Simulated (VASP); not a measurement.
# ZrC(111), strained in VASP

Aim: model ZrC(111), strained by a slab and find how far its highest filled level lies below the vacuum.

Main program and level: VASP 6.6.1; PBEsol; plane waves and PAW (Zr_sv, C).

### Step 1. The structure

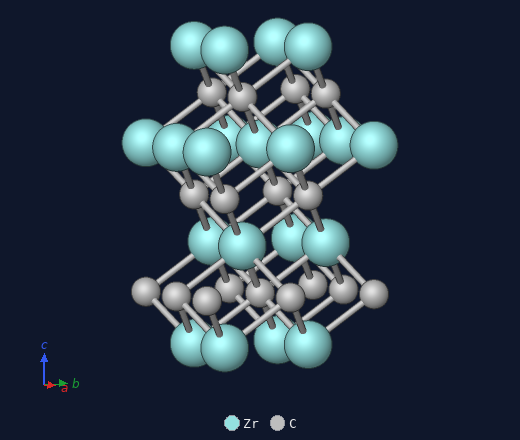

Start, viewed from the side, with the c axis up; zirconium light teal, carbon light grey. 2×2×1 cells are drawn. Some periodic images of atoms are drawn too.

The cell holds 7 atoms: 4 Zr and 3 C. Its edges and angles: a = 3.267 Å, b = 3.267 Å, c = 26.253 Å, α = 90.0°, β = 90.0°, γ = 120.0°. Vacuum lies along c.

Coordinates:

```xyz
7
Lattice="3.2668 0.0000 0.0000 -1.6334 2.8292 0.0000 0.0000 0.0000 26.2532" Properties=species:S:1:pos:R:3
Zr    1.6334    0.9431    9.0000
Zr    0.0000    1.8861   11.7511
Zr    0.0000    0.0000   14.5021
Zr    1.6334    0.9431   17.2532
C     0.0000    0.0000   10.3755
C     1.6334    0.9431   13.1266
C     0.0000    1.8861   15.8777
```

### Step 2. Relaxing the slab

All atoms relax at the fixed cell.

The input, INCAR:

```
SYSTEM = Zr4C3
PREC = Normal
ENCUT = 400
EDIFF = 1E-05
NELM = 120
ISMEAR = -1
SIGMA = 0.1
LREAL = .FALSE.
ALGO = Fast
GGA = PS
NBANDS = 37
LASPH = .TRUE.
LORBIT = 11
LWAVE = .FALSE.
LCHARG = .FALSE.
KPAR = 2
IBRION = 2
NSW = 40
ISIF = 2
EDIFFG = -0.03
POTIM = 0.4
MAXMIX = 40
IDIPOL = 3
LDIPOL = .TRUE.
DIPOL = 0.5 0.5 0.5
```

The input, POSCAR:

```
Zr4C3
1.0
    3.2668333300      0.0000000000      0.0000000000
   -1.6334166600      2.8291606500      0.0000000000
    0.0000000000      0.0000000000     26.2532156102
Zr C
4 3
Direct
    0.6666666700      0.3333333300      0.3428151482
    0.3333333300      0.6666666700      0.4476050494
    0.0000000000      0.0000000000      0.5523949506
    0.6666666700      0.3333333300      0.6571848518
    0.0000000000      0.0000000000      0.3952100988
    0.6666666700      0.3333333300      0.5000000000
    0.3333333300      0.6666666700      0.6047899012
```

The input, KPOINTS:

```
Automatic mesh
0
Gamma
12 12 1
0 0 0
```

Potentials, in the order of the species: Zr_sv and C (PBE family, release 64).

Command:

```bash
mpirun -np 2 vasp_std
```

What it wrote:

```text
[banner, memory and clock lines left out]
running    2 mpi-ranks, on    1 nodes
 distrk:  each k-point on    1 cores,    2 groups
 distr:  one band on    1 cores,    1 groups

 POSCAR found type information on POSCAR ZrC
 POSCAR found :  2 types and       7 ions
|                                                                             |
|               ----> ADVICE to this user running VASP <----                  |
|                                                                             |
|     You enforced a specific xc type in the INCAR file but a different       |
|     [... a line on the potential file left out ...]
|     I HOPE YOU KNOW WHAT YOU ARE DOING!                                     |
|                                                                             |

 LDA part: xc-table for (Slater+PW92), standard interpolation
 POSCAR, INCAR and KPOINTS ok, starting setup
 FFT: planning ... GRIDC
 FFT: planning ... GRID_SOFT
 FFT: planning ... GRID
 WAVECAR not read
 entering main loop
       N       E                     dE             d eps       ncg     rms          rms(c)
DAV:   1     0.503804777901E+03    0.50380E+03   -0.28463E+04  1710   0.121E+03
DAV:   2    -0.263462938998E+02   -0.53015E+03   -0.51765E+03  1666   0.384E+02
DAV:   3    -0.795155254079E+02   -0.53169E+02   -0.52600E+02  2178   0.921E+01
DAV:   4    -0.844984446908E+02   -0.49829E+01   -0.49546E+01  2428   0.270E+01
DAV:   5    -0.848174558808E+02   -0.31901E+00   -0.31861E+00  2079   0.568E+00    0.401E+01
RMM:   6    -0.777030708316E+02    0.71144E+01   -0.10375E+02  1798   0.280E+01    0.170E+01
RMM:   7    -0.784397827610E+02   -0.73671E+00   -0.38423E+01  1702   0.187E+01    0.134E+01
RMM:   8    -0.688177936418E+02    0.96220E+01   -0.63143E+00  1682   0.966E+00    0.599E+00
RMM:   9    -0.686046866607E+02    0.21311E+00   -0.50665E+00  2042   0.644E+00    0.182E+00
RMM:  10    -0.686255261201E+02   -0.20839E-01   -0.72706E-01  2150   0.284E+00    0.117E+00
RMM:  11    -0.686398559620E+02   -0.14330E-01   -0.24150E-01  2062   0.190E+00    0.411E-01
RMM:  12    -0.686468846661E+02   -0.70287E-02   -0.10269E-01  2326   0.101E+00    0.301E-01
RMM:  13    -0.686512212294E+02   -0.43366E-02   -0.46954E-02  2285   0.716E-01    0.141E-01
RMM:  14    -0.686528754443E+02   -0.16542E-02   -0.21829E-02  2287   0.481E-01    0.740E-02
RMM:  15    -0.686540098947E+02   -0.11345E-02   -0.11745E-02  2367   0.325E-01    0.770E-02
RMM:  16    -0.686545326919E+02   -0.52280E-03   -0.51461E-03  2272   0.215E-01    0.761E-02
RMM:  17    -0.686547903110E+02   -0.25762E-03   -0.24836E-03  2132   0.149E-01    0.825E-02
RMM:  18    -0.686548920710E+02   -0.10176E-03   -0.15502E-03  2166   0.119E-01    0.964E-02
RMM:  19    -0.686549659955E+02   -0.73924E-04   -0.78153E-04  2099   0.103E-01    0.150E-01
RMM:  20    -0.686550223388E+02   -0.56343E-04   -0.43880E-04  2020   0.879E-02    0.947E-02
RMM:  21    -0.686550750214E+02   -0.52683E-04   -0.37906E-04  2183   0.990E-02    0.123E-02
RMM:  22    -0.686551185666E+02   -0.43545E-04   -0.22962E-04  2099   0.712E-02    0.536E-02
RMM:  23    -0.686551434541E+02   -0.24887E-04   -0.11624E-04  1489   0.395E-02    0.414E-02
RMM:  24    -0.686551645663E+02   -0.21112E-04   -0.97292E-05  1418   0.376E-02    0.159E-02
RMM:  25    -0.686551688635E+02   -0.42972E-05   -0.41061E-05  1090   0.241E-02
   1 F= -.68655169E+02 E0= -.68557769E+02  d E =-.686552E+02
 curvature:   0.00 expect dE= 0.000E+00 dE for cont linesearch  0.000E+00
 trial: gam= 0.00000 g(F)=  0.546E+00 g(S)=  0.000E+00 ort = 0.000E+00 (trialstep = 0.100E+01)
 search vector abs. value=  0.546E+00
 bond charge predicted
       N       E                     dE             d eps       ncg     rms          rms(c)
DAV:   1    -0.688698571888E+02   -0.21469E+00   -0.79760E+01  1506   0.557E+01    0.323E+00
RMM:   2    -0.704760968967E+02   -0.16062E+01   -0.11105E+01  1457   0.226E+01    0.338E+01
RMM:   3    -0.709098187841E+02   -0.43372E+00   -0.23623E+00  1973   0.798E+00    0.296E+01
RMM:   4    -0.692946237402E+02    0.16152E+01   -0.50231E+00  1720   0.138E+01    0.818E+00
RMM:   5    -0.692709313622E+02    0.23692E-01   -0.50988E-01  1843   0.484E+00    0.699E+00
RMM:   6    -0.692362709051E+02    0.34660E-01   -0.94169E-02  1911   0.217E+00    0.594E+00
RMM:   7    -0.690865640158E+02    0.14971E+00   -0.33981E-01  1937   0.409E+00    0.189E+00
RMM:   8    -0.690740994983E+02    0.12465E-01   -0.10412E-01  1980   0.139E+00    0.152E+00
RMM:   9    -0.690673465137E+02    0.67530E-02   -0.40336E-02  2051   0.964E-01    0.963E-01
RMM:  10    -0.690688158389E+02   -0.14693E-02   -0.72593E-03  1955   0.413E-01    0.982E-01
RMM:  11    -0.690651783546E+02    0.36375E-02   -0.84052E-03  1877   0.480E-01    0.542E-01
RMM:  12    -0.690648993698E+02    0.27898E-03   -0.36260E-03  2048   0.253E-01    0.489E-01
RMM:  13    -0.690644771559E+02    0.42221E-03   -0.14569E-03  2159   0.150E-01    0.409E-01
RMM:  14    -0.690636803154E+02    0.79684E-03   -0.22981E-03  2123   0.246E-01    0.142E-01
RMM:  15    -0.690635712273E+02    0.10909E-03   -0.13836E-03  2135   0.171E-01    0.644E-02
RMM:  16    -0.690636411549E+02   -0.69928E-04   -0.71611E-04  2181   0.975E-02    0.111E-01
RMM:  17    -0.690636766517E+02   -0.35497E-04   -0.18309E-04  1969   0.713E-02    0.531E-02
RMM:  18    -0.690636937123E+02   -0.17061E-04   -0.97699E-05  1745   0.470E-02    0.325E-02
RMM:  19    -0.690636954002E+02   -0.16880E-05   -0.67173E-05  1504   0.310E-02
   2 F= -.69063695E+02 E0= -.68977108E+02  d E =-.408527E+00
[...]
WARNING in EDDRMM: call to ZHEGV failed, returncode =   6  3     24
[...]
WARNING in EDDRMM: call to ZHEGV failed, returncode =   8  4     21
[... from here on, the cycles between the ionic steps are left out ...]
   3 F= -.69165284E+02 E0= -.69083972E+02  d E =-.510116E+00
   4 F= -.69165695E+02 E0= -.69084136E+02  d E =-.510526E+00
[...]
WARNING in EDDRMM: call to ZHEGV failed, returncode =   6  3     27
   5 F= -.69180533E+02 E0= -.69099404E+02  d E =-.148378E-01
   6 F= -.69184247E+02 E0= -.69103440E+02  d E =-.185514E-01
   7 F= -.69194928E+02 E0= -.69114222E+02  d E =-.106809E-01
   8 F= -.69209470E+02 E0= -.69129007E+02  d E =-.252233E-01
   9 F= -.69209496E+02 E0= -.69129040E+02  d E =-.252494E-01
 curvature:  -3.08 expect dE=-0.133E-02 dE for cont linesearch -0.368E-05
 ZBRENT: bracketing found
 ZBRENT: accuracy reached
 trial: gam=-0.04330 g(F)=  0.431E-03 g(S)=  0.000E+00 ort =-0.199E-03 (trialstep = 0.120E+01)
 search vector abs. value=  0.510E-03
 bond charge predicted
       N       E                     dE             d eps       ncg     rms          rms(c)
DAV:   1    -0.692095199814E+02   -0.25739E-04   -0.13094E-01  1546   0.250E+00    0.855E-02
RMM:   2    -0.692097869348E+02   -0.26695E-03   -0.25482E-03  1535   0.365E-01    0.438E-02
RMM:   3    -0.692097869855E+02   -0.50676E-07   -0.47804E-04  1883   0.102E-01    0.342E-02
RMM:   4    -0.692097595301E+02    0.27455E-04   -0.15989E-04  1625   0.479E-02    0.222E-02
RMM:   5    -0.692097747246E+02   -0.15195E-04   -0.39899E-05  1196   0.236E-02    0.140E-02
RMM:   6    -0.692097799552E+02   -0.52306E-05   -0.16364E-05  1011   0.169E-02
  10 F= -.69209780E+02 E0= -.69129173E+02  d E =-.283973E-03
 trial-energy change:   -0.000284  1 .order   -0.000290   -0.000529   -0.000052
 step:   1.3336(harm=  1.3336)  dis= 0.00290  next Energy=   -69.209789 (dE=-0.293E-03)
 reached required accuracy - stopping structural energy minimisation
```

The job ended after 3.2 min (2 MPI ranks of Intel Xeon Platinum 8488C (Sapphire Rapids), shared host; peak memory 0.47 GiB).

The logs omit lines about the potential files and the build; timing stands in the text.

From OUTCAR (step 2):

```text
ion  position               nearest neighbor table
   1  0.667  0.333  0.343-   5 2.33   5 2.33   5 2.33   2 3.34   2 3.34   2 3.34
   2  0.333  0.667  0.448-   6 2.33   5 2.33   6 2.33   5 2.33   5 2.33   6 2.33   1 3.34   3 3.34
                             1 3.34   3 3.34   3 3.34   1 3.34
   3  0.000  0.000  0.552-   6 2.33   7 2.33   6 2.33   7 2.33   6 2.33   7 2.33   2 3.34   4 3.34
                             2 3.34   4 3.34   2 3.34   4 3.34
   4  0.667  0.333  0.657-   7 2.33   7 2.33   7 2.33   3 3.34   3 3.34   3 3.34
   5  0.000  0.000  0.395-   1 2.33   2 2.33   1 2.33   2 2.33   1 2.33   2 2.33
   6  0.667  0.333  0.500-   2 2.33   3 2.33   2 2.33   3 2.33   3 2.33   2 2.33
   7  0.333  0.667  0.605-   4 2.33   3 2.33   4 2.33   3 2.33   3 2.33   4 2.33

  LATTYP: Found a hexagonal cell.
 ALAT       =     3.2668333300
 C/A-ratio  =     8.0362886497

 Subroutine GETGRP returns: Found 12 space group operations
 (whereof  6 operations were pure point group operations)

The static configuration has the point symmetry C_3v.
 The point group associated with its full space group is D_3d.

 Found     19 irreducible k-points:

   k-points           NKPTS =     19   k-points in BZ     NKDIM =     19   number of bands    NBANDS=     37

   dimension x,y,z NGX =    16 NGY =   16 NGZ =  128
   dimension x,y,z NGXF=    32 NGYF=   32 NGZF=  256

   ENCUT  =  400.0 eV  29.40 Ry    5.42 a.u.   5.33  5.33 42.81*2*pi/ulx,y,z

   NELECT =      60.0000    total number of electrons

 k-points in reciprocal lattice and weights: Automatic mesh
   0.00000000  0.00000000  0.00000000       0.007
   0.08333333 -0.00000000  0.00000000       0.042
   0.16666667 -0.00000000  0.00000000       0.042
   0.25000000  0.00000000  0.00000000       0.042
   0.33333333 -0.00000000  0.00000000       0.042
   0.41666667 -0.00000000  0.00000000       0.042
   0.50000000  0.00000000  0.00000000       0.021
   0.08333333  0.08333333  0.00000000       0.042
   0.16666667  0.08333333  0.00000000       0.083
[...]
0.33333333  0.25000000  0.00000000       0.083
   0.33333333  0.33333333  0.00000000       0.014

 dipolmoment           0.000000      0.000000      0.000002 electrons x Angstroem

 average (electrostatic) potential at core
       1 -81.6793       2 -81.0569       3 -81.0569       4 -81.6793       5 -52.7256
       6 -52.3710       7 -52.7257

 E-fermi :   1.5224

 k-point     1 :       0.0000    0.0000    0.0000
  band No.  band energies     occupation
    ...
     26      -0.8473      2.00000
     27       0.0814      2.00000
     28       0.0816      2.00000
     29       0.9133      1.99548
     30       1.0189      1.98706
     31       2.1396      0.00417
     32       2.3462      0.00053
     33       2.3462      0.00053
     34       3.2686      0.00000
     35       3.2687      0.00000
    ...

 k-point     2 :       0.0833   -0.0000    0.0000
  band No.  band energies     occupation
    ...
     26      -0.6978      2.00000
     27      -0.2936      2.00000
     28       0.0498      2.00000
     29       0.9799      1.99122
     30       1.0857      1.97494
     31       2.0070      0.01559
     32       2.2557      0.00131
     33       2.4788      0.00014
     34       2.9766      0.00000
     35       3.1876      0.00000
    ...

 k-point     3 :       0.1667   -0.0000    0.0000
  band No.  band energies     occupation
    ...
     27      -0.6964      2.00000
     28      -0.0318      2.00000
     29       0.9607      1.99275
     30       1.1526      1.95163
     31       1.3702      1.64160
     32       2.4637      0.00016
     33       2.5701      0.00006
     34       2.8719      0.00000
     35       3.2062      0.00000
     36       3.3175      0.00000
    ...

  Total        3.0860986      3.0860985     -0.5371903      0.0000000      0.0000000     -0.0000000
  in kB       20.3776116     20.3776116     -3.5470854      0.0000000      0.0000000     -0.0000000
  external PRESSURE =      12.4027126 kB  Pullay stress =       0.0000000 kB

  energy-cutoff  :      400.00
  volume of cell :      242.64
      direct lattice vectors                 reciprocal lattice vectors
     3.266833330  0.000000000  0.000000000     0.306106832  0.176730861  0.000000000
    -1.633416660  2.829160650  0.000000000     0.000000000  0.353461724  0.000000000
     0.000000000  0.000000000 26.253215610     0.000000000  0.000000000  0.038090572

 POSITION                                       TOTAL-FORCE (eV/Angst)
 -----------------------------------------------------------------------------------
      1.63342      0.94305      9.20542         0.000000     -0.000000     -0.008382
     -0.00000      1.88611     11.82115        -0.000000      0.000000      0.001442
     -1.63342      2.82916     14.43206         0.000000     -0.000000     -0.001442
      1.63342      0.94305     17.04780        -0.000000      0.000000      0.008382
      3.26683      0.00000     10.33422         0.000000      0.000000      0.007775
      1.63342      0.94305     13.12661         0.000000      0.000000     -0.000000
     -0.00000      1.88611     15.91900        -0.000000      0.000000     -0.007775
 -----------------------------------------------------------------------------------
    total drift:                               -0.000029      0.000017      0.000175

  FREE ENERGIE OF THE ION-ELECTRON SYSTEM (eV)
  ---------------------------------------------------
  free  energy   TOTEN  =       -69.2097799552 eV

  energy  without entropy=      -69.0485662078  energy(sigma->0) =      -69.12917308

 reached required accuracy - stopping structural energy minimisation

 vacuum level on the upper side and lower side of the slab         5.766         5.766

 total charge
# of ion       s       p       d       tot
------------------------------------------
    1        2.212   5.991   1.759   9.962
    2        2.181   6.045   1.703   9.929
    3        2.181   6.045   1.703   9.929
    4        2.212   5.991   1.759   9.962
    5        0.889   1.505   0.000   2.394
    6        0.887   1.507   0.000   2.394
    7        0.889   1.505   0.000   2.394
--------------------------------------------------
tot         11.450  28.589   6.925  46.965

[... 3 further parts left out ...]
```

The PAW data sets were made with PBE, which is usual practice but a small mismatch for other functionals. The run keeps the 12 symmetry operations of its start, so it cannot find a distortion of lower symmetry.

Step by step:

```
step  energy less that of the first step (eV)  largest force (eV/Å)
   1                                   0.0000                2.0100
   2                                  -0.4085                1.0648
   3                                  -0.5101                0.3607
   4                                  -0.5105                0.3677
   5                                  -0.5254                0.2528
   6                                  -0.5291                0.2944
   7                                  -0.5398                0.2429
   8                                  -0.5543                0.0581
   9                                  -0.5543                0.0515
  10                                  -0.5546                0.0084
```

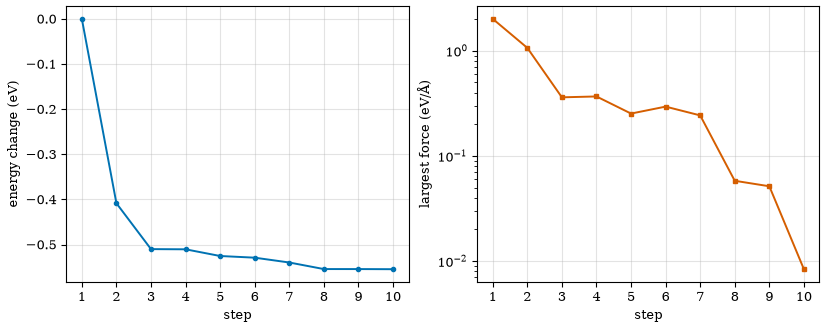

Energy and largest force along the relaxation.

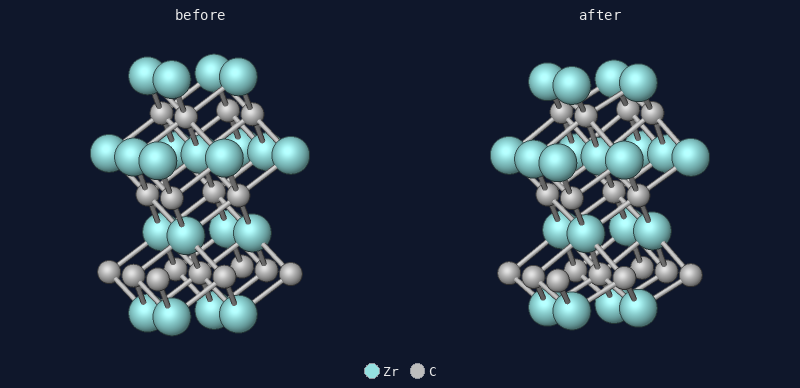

Before and after, at one scale.

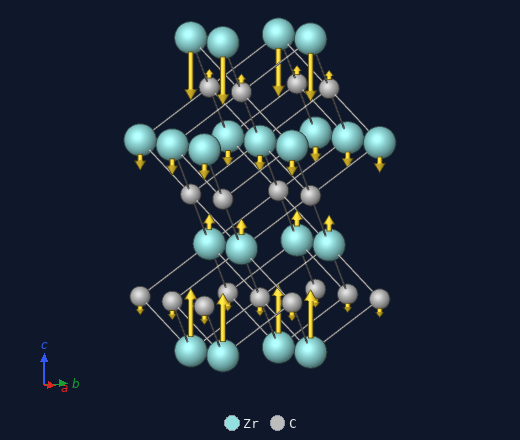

Displacements in the relaxation, exaggerated; the longest in the cell stands for 0.21 Å. 2×2×1 cells are drawn. Some periodic images of atoms are drawn too.

The atoms that moved most (Å):

```csv
atom,dx,dy,dz,length
Zr1,0.000,0.000,0.205,0.205
Zr4,0.000,0.000,-0.205,0.205
Zr3,0.000,0.000,-0.070,0.070
Zr2,0.000,0.000,0.070,0.070
C7,0.000,0.000,0.041,0.041
C5,0.000,0.000,-0.041,0.041
```

The relaxed structure:

```xyz
7
Lattice="3.2668 0.0000 0.0000 -1.6334 2.8292 0.0000 0.0000 0.0000 26.2532" Properties=species:S:1:pos:R:3
Zr    1.6334    0.9431    9.2054
Zr    0.0000    1.8861   11.8212
Zr    0.0000    0.0000   14.4321
Zr    1.6334    0.9431   17.0478
C     0.0000    0.0000   10.3342
C     1.6334    0.9431   13.1266
C     0.0000    1.8861   15.9190
```

Numbers from this step:

| Item | Value |
| --- | --- |
| electronic cycles | 110 |
| electrons | 60 |
| free energy (TOTEN) | -69.2098 eV |
| energy at zero smearing | -69.1292 eV |
| Fermi energy | 1.522 eV |
| metallic | yes |
| dipole moment | 0, 0, 2.00e-6 e·Å |

The run ended after 10 ionic steps, 0.555 eV below its first step, once the forces on the free atoms met EDIFFG = -0.03.

(Part 1 of 3 ends here.)

[Lines on the potential files, build, host, timing and source positions are cut from VASP's logs without a mark.]

[Logs are printed without paths, hosts, clocks, repeated set-up lines and the standing remarks that a program may print on its own settings, such as how far it seeks lower states.]

[Hosts, paths, dates, database ids (printed as entryN), source tags and the programs' standing remarks are cut or masked in the printed files.]

[Runs that stopped without an error message from VASP are left out.]

[In band tables of VASP the shares of atoms and orbitals are scaled to a sum of 1 inside the atoms' spheres.]
